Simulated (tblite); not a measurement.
## Run report: C$_{6}$H$_{13}$AlO$_{2}$S, geometry relaxation (part 1 of 4)

C$_{6}$H$_{13}$AlO$_{2}$S, computed with GFN2-xTB geometry optimisation, gas phase (tblite 0.8.0).

It belongs to a series of runs on one base structure; here: O inserted into a C-C bond.

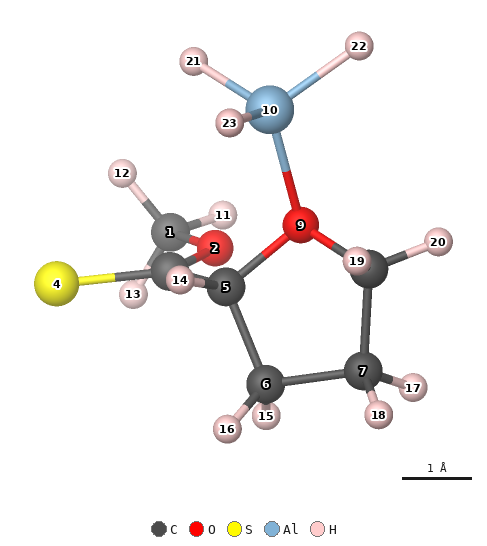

Fig. 1: The input geometry (ball-and-stick view, seen at a tilt; atoms are numbered from 1 in the order of the input). Sticks mark near contacts.

### Input
```
{"job": {"kind": "relax", "xc": "GFN2-xTB", "basis": "xTB"}, "charge": 0, "multiplicity": 1}
C      3.360700     0.722200    -0.418300
O      2.008300     0.359800    -0.115500
C      1.046700     0.058500    -1.066000
S      1.377600     0.086000    -2.686500
C     -0.346100    -0.320200    -0.602600
C     -0.394700    -1.794400    -0.210200
C     -1.195700    -1.801600     1.066500
C     -1.637900    -0.360500     1.234700
O     -0.703800     0.431200     0.536600
Al    -1.435100     2.116000     0.116500
H      3.904400     0.905100     0.523800
H      3.355300     1.653400    -1.020300
H      3.848600    -0.092000    -0.965600
H     -1.072600    -0.173800    -1.445700
H      0.620200    -2.205600    -0.013400
H     -0.890000    -2.399400    -0.983800
H     -0.552100    -2.098000     1.931400
H     -2.067600    -2.499500     1.000700
H     -2.677900    -0.270300     0.821000
H     -1.655100    -0.085800     2.313300
H     -0.334500     2.989900    -0.651800
H     -1.859300     2.867000     1.458200
H     -2.704100     1.938800    -0.813100
```

The first line tells a small driver script what to run in tblite; the rest is the geometry in Å.

Hardware: 1 CPU thread, shared host.

Command:
```bash
OMP_NUM_THREADS=1 python <driver script> task.json out
```

### The program's output
```
step      E/eV     max force
  0    -868.78137    2.356
  1    -869.07900    1.779
  2    -869.24482    0.970
  3    -869.33983    0.632
  4    -869.41015    0.462
  5    -869.44519    0.372
  6    -869.47194    0.426
  7    -869.48778    0.408
  8    -869.50004    0.334
  9    -869.51221    0.274
 10    -869.52759    0.282
 11    -869.54268    0.258
 12    -869.55524    0.257
 13    -869.56530    0.208
 14    -869.57401    0.213
 15    -869.57999    0.149
 16    -869.58308    0.129
 17    -869.58508    0.095
 18    -869.58708    0.110
 19    -869.58909    0.093
 20    -869.59078    0.072
 21    -869.59211    0.072
 22    -869.59335    0.091
 23    -869.59470    0.090
 24    -869.59611    0.090
 25    -869.59760    0.087
 26    -869.59934    0.112
 27    -869.60146    0.112
 28    -869.60365    0.103
 29    -869.60538    0.079
 30    -869.60659    0.085
 31    -869.60774    0.091
 32    -869.60933    0.103
 33    -869.61158    0.123
 34    -869.61445    0.135
 35    -869.61767    0.150
 36    -869.62119    0.133
 37    -869.62536    0.143
 38    -869.63060    0.164
 39    -869.63676    0.188
 40    -869.64318    0.188
 41    -869.64933    0.184
 42    -869.65480    0.216
 43    -869.66000    0.202
 44    -869.66537    0.161
 45    -869.67091    0.160
 46    -869.67597    0.164
 47    -869.67983    0.173
 48    -869.68097    0.142
 49    -869.68522    0.130
 50    -869.68822    0.111
 51    -869.69357    0.090
 52    -869.69643    0.113
 53    -869.69959    0.122
 54    -869.70217    0.133
 55    -869.70614    0.128
 56    -869.70987    0.157
 57    -869.71439    0.156
 58    -869.71887    0.128
 59    -869.72342    0.139
 60    -869.72760    0.136
 61    -869.73102    0.142
 62    -869.73306    0.139
 63    -869.73602    0.130
 64    -869.73897    0.120
 65    -869.74631    0.170
 66    -869.75009    0.148
 67    -869.75502    0.154
 68    -869.75956    0.173
 69    -869.76531    0.184
 70    -869.77056    0.174
 71    -869.77546    0.157
 72    -869.78016    0.130
 73    -869.78449    0.155
 74    -869.78888    0.169
 75    -869.79331    0.122
 76    -869.79842    0.130
 77    -869.80221    0.125
 78    -869.80751    0.128
 79    -869.81266    0.138
 80    -869.81867    0.167
 81    -869.82508    0.169
 82    -869.83293    0.177
 83    -869.84214    0.230
 84    -869.85109    0.277
 85    -869.85881    0.347
 86    -869.87092    0.223
 87    -869.88251    0.170
 88    -869.89005    0.170
 89    -869.89639    0.162
 90    -869.90099    0.138
 91    -869.90678    0.193
 92    -869.91325    0.212
 93    -869.91879    0.155
 94    -869.92280    0.125
 95    -869.92601    0.131
 96    -869.92942    0.116
 97    -869.93233    0.134
 98    -869.93423    0.080
 99    -869.93547    0.074
100    -869.93659    0.067
101    -869.93759    0.075
102    -869.93862    0.061
103    -869.93961    0.065
104    -869.94062    0.060
105    -869.94164    0.063
106    -869.94257    0.065
107    -869.94334    0.054
108    -869.94401    0.058
109    -869.94469    0.054
110    -869.94550    0.059
111    -869.94644    0.054
112    -869.94741    0.063
113    -869.94827    0.063
114    -869.94906    0.053
115    -869.94994    0.065
116    -869.95097    0.075
117    -869.95209    0.077
118    -869.95321    0.095
119    -869.95438    0.103
120    -869.95568    0.081
121    -869.95696    0.062
122    -869.95794    0.058
123    -869.95859    0.056
124    -869.95915    0.051
125    -869.95970    0.055
126    -869.96019    0.050
127    -869.96055    0.039
128    -869.96080    0.032
129    -869.96101    0.029
130    -869.96121    0.027
131    -869.96142    0.033
132    -869.96161    0.030
133    -869.96177    0.028
134    -869.96193    0.029
135    -869.96214    0.032
136    -869.96243    0.049
137    -869.96282    0.058
138    -869.96337    0.055
139    -869.96413    0.058
140    -869.96520    0.070
141    -869.96676    0.088
142    -869.96848    0.140
143    -869.97068    0.171
144    -869.97298    0.156
145    -869.97677    0.146
146    -869.97892    0.214
147    -869.98187    0.131
148    -869.98527    0.148
149    -869.98804    0.122
150    -869.99124    0.171
151    -869.99586    0.191
152    -869.99928    0.165
153    -870.00225    0.174
154    -870.00661    0.234
155    -870.00993    0.131
156    -870.01297    0.108
157    -870.01672    0.120
158    -870.01933    0.125
159    -870.02146    0.092
160    -870.02257    0.154
161    -870.02478    0.105
162    -870.02701    0.069
163    -870.02897    0.105
164    -870.03061    0.103
165    -870.03244    0.099
166    -870.03448    0.079
167    -870.03559    0.073
168    -870.03680    0.063
169    -870.03758    0.066
170    -870.03809    0.047
171    -870.03848    0.061
172    -870.03882    0.044
173    -870.03905    0.027
174    -870.03915    0.023
175    -870.03925    0.020
176    -870.03934    0.018
177    -870.03940    0.017
178    -870.03946    0.017
179    -870.03951    0.016
180    -870.03955    0.017
181    -870.03958    0.014
182    -870.03962    0.017
183    -870.03966    0.017
184    -870.03971    0.017
185    -870.03975    0.013
186    -870.03979    0.013
187    -870.03982    0.011
188    -870.03985    0.013
189    -870.03988    0.012
190    -870.03990    0.010
191    -870.03992    0.009
```

### Trajectory as extended XYZ (Å, eV, eV/Å), 35 of the 192 frames kept, from step=0 to step=191
```
23
Properties=species:S:1:pos:R:3:forces:R:3 step=0 energy=-868.78137
C     3.3607    0.7222   -0.4183   -0.5500   0.2320  -0.4970
O     2.0083    0.3598   -0.1155   -1.6040  -0.5970  -0.3610
C     1.0467    0.0585   -1.0660    1.9600   0.9930  -0.4890
S     1.3776    0.0860   -2.6865   -0.1100  -0.1040   1.0540
C    -0.3461   -0.3202   -0.6026    0.8710   0.1520  -0.8410
C    -0.3947   -1.7944   -0.2102    0.5960  -0.9110  -0.2340
C    -1.1957   -1.8016    1.0665   -0.2630  -1.0000   1.1390
C    -1.6379   -0.3605    1.2347   -1.2430  -0.2400   1.0560
O    -0.7038    0.4312    0.5366   -0.3580  -0.1180  -0.0090
Al   -1.4351    2.1160    0.1165   -0.4010   2.3070  -0.2580
H     3.9044    0.9051    0.5238   -0.5960  -0.1590  -0.2710
H     3.3553    1.6534   -1.0203    0.0800  -0.4920   0.1520
H     3.8486   -0.0920   -0.9656   -0.0730   0.1730  -0.0760
H    -1.0726   -0.1738   -1.4457    0.5270   0.2950   0.4280
H     0.6202   -2.2056   -0.0134   -0.5580   0.2440  -0.3480
H    -0.8900   -2.3994   -0.9838    0.3810   0.2110   0.1230
H    -0.5521   -2.0980    1.9314   -0.5470   0.0560  -0.6000
H    -2.0676   -2.4995    1.0007    0.7080   0.5420   0.2380
H    -2.6779   -0.2703    0.8210    0.6200   0.3520   0.1650
H    -1.6551   -0.0858    2.3133   -0.0100   0.2070  -0.6630
H    -0.3345    2.9899   -0.6518    0.2020  -0.7030   0.1290
H    -1.8593    2.8670    1.4582    0.2350  -0.7100   0.1260
H    -2.7041    1.9388   -0.8131    0.1330  -0.7310   0.0370
23
Properties=species:S:1:pos:R:3:forces:R:3 step=6 energy=-869.47194
C     3.2912    0.7088   -0.4369    0.0290   0.0610  -0.0230
O     1.9610    0.3440   -0.1069   -0.2120  -0.0030  -0.0980
C     1.0871    0.1046   -1.0724    0.1070  -0.0850   0.0250
S     1.4224    0.0892   -2.6697    0.0400   0.0470   0.2920
C    -0.2944   -0.3110   -0.6006   -0.0420   0.1050  -0.1600
C    -0.3725   -1.8039   -0.2066    0.0600  -0.0450   0.0310
C    -1.1925   -1.8207    1.0885   -0.0340   0.0210   0.1280
C    -1.6651   -0.3745    1.2513   -0.0910   0.1210   0.0460
O    -0.7499    0.4411    0.5213    0.0700   0.1880   0.0280
Al   -1.4948    2.3266    0.0768    0.1540  -0.3900   0.0750
H     3.8001    0.8806    0.5057   -0.0250  -0.0030   0.1510
H     3.3297    1.6211   -1.0339   -0.1900   0.0160  -0.0730
H     3.8073   -0.0797   -0.9870   -0.1480  -0.1270  -0.0810
H    -0.9818   -0.1250   -1.4306   -0.0550   0.0450  -0.2130
H     0.6230   -2.2163   -0.0436    0.0190   0.0370   0.0060
H    -0.8502   -2.3887   -0.9928    0.0450   0.1120  -0.0070
H    -0.5707   -2.1230    1.9343   -0.0390   0.0680  -0.0700
H    -2.0433   -2.5028    1.0336    0.1140   0.0710  -0.0190
H    -2.6709   -0.2303    0.8337    0.0210  -0.0560   0.0350
H    -1.6642   -0.0352    2.2910    0.0270   0.0340  -0.1140
H    -0.2565    2.9131   -0.6573    0.1460  -0.0400  -0.0360
H    -1.8309    2.7808    1.5243    0.0370  -0.0680   0.1260
H    -2.6887    1.8282   -0.8122   -0.0320  -0.1090  -0.0490
23
Properties=species:S:1:pos:R:3:forces:R:3 step=11 energy=-869.54268
C     3.2622    0.7081   -0.4353   -0.0960  -0.0400   0.0770
O     1.9334    0.3515   -0.0842    0.0100  -0.0050   0.0990
C     1.0882    0.0991   -1.0584   -0.1760   0.1250  -0.0310
S     1.4614    0.1000   -2.6382    0.0810  -0.0310  -0.1610
C    -0.3030   -0.2914   -0.6243   -0.0720  -0.0430   0.1000
C    -0.3648   -1.7811   -0.2013   -0.0240   0.0920  -0.1190
C    -1.1861   -1.7926    1.0954    0.0880  -0.0060  -0.1320
C    -1.6670   -0.3515    1.2477    0.0930   0.0340  -0.0750
O    -0.7577    0.4646    0.5010   -0.0510  -0.1150  -0.1000
Al   -1.4509    2.2500    0.0952   -0.0530   0.0710  -0.0470
H     3.7606    0.8727    0.5191    0.0940   0.0400  -0.1420
H     3.2643    1.6123   -1.0523   -0.0030  -0.0490   0.0940
H     3.7398   -0.0995   -1.0038   -0.0650   0.0790   0.1000
H    -0.9718   -0.1015   -1.4795    0.0430  -0.0510   0.1120
H     0.6309   -2.1979   -0.0439    0.0040   0.1330   0.0360
H    -0.8312   -2.3558   -0.9964   -0.0840  -0.0770  -0.0090
H    -0.5720   -2.1032    1.9352    0.1290   0.0920   0.1020
H    -2.0190   -2.4859    1.0336   -0.1220  -0.0060  -0.0310
H    -2.6748   -0.2318    0.8393   -0.0660   0.0420  -0.0360
H    -1.6587    0.0020    2.2761    0.0220   0.0750   0.0680
H    -0.2014    2.8688   -0.6609   -0.0780  -0.1750   0.1120
H    -1.8044    2.7257    1.5662    0.1200  -0.1750  -0.1460
H    -2.6830    1.7644   -0.8202    0.2100  -0.0100   0.1270
23
Properties=species:S:1:pos:R:3:forces:R:3 step=17 energy=-869.58508
C     3.2262    0.7057   -0.4188    0.0050   0.0150   0.0050
O     1.8993    0.3574   -0.0651    0.0320   0.0540   0.0390
C     1.0699    0.1199   -1.0607    0.0130  -0.0180   0.0090
S     1.4917    0.1013   -2.6312   -0.0460  -0.0010  -0.0540
C    -0.3171   -0.2831   -0.6383   -0.0140  -0.0320  -0.0290
C    -0.3667   -1.7675   -0.2132   -0.0210   0.0310   0.0010
C    -1.1772   -1.7771    1.0909   -0.0060   0.0320  -0.0280
C    -1.6658   -0.3366    1.2393    0.0060  -0.0180  -0.0100
O    -0.7674    0.4694    0.4810    0.0080  -0.0830  -0.0220
Al   -1.4329    2.2197    0.0953    0.0550   0.0430   0.0120
H     3.7654    0.8803    0.5086   -0.0400  -0.0010   0.0080
H     3.2215    1.6035   -1.0409    0.0270   0.0320   0.0280
H     3.6869   -0.1044   -0.9924    0.0070   0.0070   0.0410
H    -0.9762   -0.1003   -1.4962   -0.0930  -0.0130   0.0120
H     0.6388   -2.1535   -0.0436   -0.0240   0.0070  -0.0440
H    -0.8363   -2.3570   -0.9988    0.0290  -0.0370   0.0500
H    -0.5511   -2.0633    1.9360    0.0030   0.0180  -0.0410
H    -2.0158   -2.4681    1.0310    0.0180  -0.0050   0.0560
H    -2.6808   -0.2232    0.8399    0.0030   0.0290  -0.0090
H    -1.6470    0.0353    2.2636    0.0030  -0.0080   0.0110
H    -0.1784    2.7981   -0.6390    0.0650  -0.0220  -0.0250
H    -1.7568    2.6473    1.5634    0.0270  -0.0300   0.0530
H    -2.6347    1.7232   -0.8008   -0.0580   0.0000  -0.0640
23
Properties=species:S:1:pos:R:3:forces:R:3 step=22 energy=-869.59335
C     3.2187    0.7130   -0.4111   -0.0270   0.0160   0.0040
O     1.8874    0.3726   -0.0638   -0.0620  -0.0170  -0.0650
C     1.0633    0.1209   -1.0646   -0.0200   0.0220  -0.0410
S     1.4834    0.1012   -2.6365   -0.0040  -0.0050   0.0140
C    -0.3273   -0.2868   -0.6494    0.0050   0.0150   0.0050
C    -0.3718   -1.7658   -0.2191   -0.0010  -0.0630   0.0160
C    -1.1768   -1.7714    1.0867   -0.0020  -0.0160   0.0540
C    -1.6662   -0.3328    1.2340   -0.0180  -0.0080   0.0170
O    -0.7654    0.4633    0.4731   -0.0200   0.0600   0.0240
Al   -1.4180    2.2176    0.0939    0.0140  -0.0550  -0.0080
H     3.7582    0.8848    0.5160   -0.0600   0.0020   0.0550
H     3.2225    1.6138   -1.0286    0.0290   0.0060  -0.0080
H     3.6776   -0.1033   -0.9761    0.0060   0.0240  -0.0080
H    -1.0043   -0.1064   -1.4955    0.0310   0.0030  -0.0130
H     0.6378   -2.1402   -0.0554    0.0180  -0.0320   0.0170
H    -0.8349   -2.3759   -0.9897   -0.0260  -0.0060  -0.0490
H    -0.5393   -2.0461    1.9255    0.0130  -0.0020   0.0150
H    -2.0123   -2.4680    1.0479    0.0250   0.0010   0.0060
H    -2.6822   -0.2114    0.8372    0.0250  -0.0060   0.0010
H    -1.6423    0.0388    2.2596   -0.0030  -0.0110  -0.0290
H    -0.1492    2.7725   -0.6412    0.0140   0.0050  -0.0070
H    -1.7318    2.6164    1.5781    0.0280   0.0020  -0.0130
H    -2.6319    1.7201   -0.8111    0.0330   0.0650   0.0110
23
Properties=species:S:1:pos:R:3:forces:R:3 step=28 energy=-869.60365
C     3.1950    0.7307   -0.3975   -0.0150  -0.0030   0.0040
O     1.8526    0.3940   -0.0896    0.0210   0.0160   0.0340
C     1.0387    0.1271   -1.0917    0.0170  -0.0470   0.0110
S     1.4672    0.0968   -2.6592   -0.0020  -0.0060  -0.0280
C    -0.3427   -0.2972   -0.6594    0.0210  -0.0170  -0.0260
C    -0.3783   -1.7800   -0.2206    0.0250   0.0830  -0.0550
C    -1.1683   -1.7715    1.0969    0.0440  -0.0400  -0.0630
C    -1.6663   -0.3368    1.2324    0.0390   0.0190  -0.0240
O    -0.7677    0.4563    0.4673    0.0340  -0.0320  -0.0740
Al   -1.3815    2.2056    0.0892    0.0180   0.0650   0.0070
H     3.6924    0.8904    0.5570   -0.0200   0.0050  -0.0400
H     3.2405    1.6333   -1.0115   -0.0680   0.0140   0.0360
H     3.6713   -0.0821   -0.9543   -0.0200  -0.0060   0.0340
H    -1.0257   -0.1164   -1.5013   -0.0040  -0.0440   0.0230
H     0.6357   -2.1506   -0.0628   -0.0420  -0.0010  -0.0060
H    -0.8438   -2.3926   -0.9921   -0.0140   0.0360   0.0660
H    -0.5147   -2.0282    1.9279    0.0210  -0.0060   0.0420
H    -1.9955   -2.4748    1.0799   -0.0390  -0.0540   0.0030
H    -2.6776   -0.2088    0.8323   -0.0570  -0.0780  -0.0050
H    -1.6418    0.0393    2.2533   -0.0110   0.0270   0.0610
H    -0.1058    2.7434   -0.6482    0.0100   0.0110  -0.0010
H    -1.6784    2.5819    1.5833    0.0230   0.0320  -0.0070
H    -2.6098    1.7673   -0.8209    0.0220   0.0240   0.0100
```

Cost: the GFN2-xTB geometry optimisation behind this (23 atoms in its input) took 2.3 s (wall time) on one thread of Arm Neoverse V1, with a peak memory of 0.18 GiB. The machine was shared with other jobs, which can slow a run.
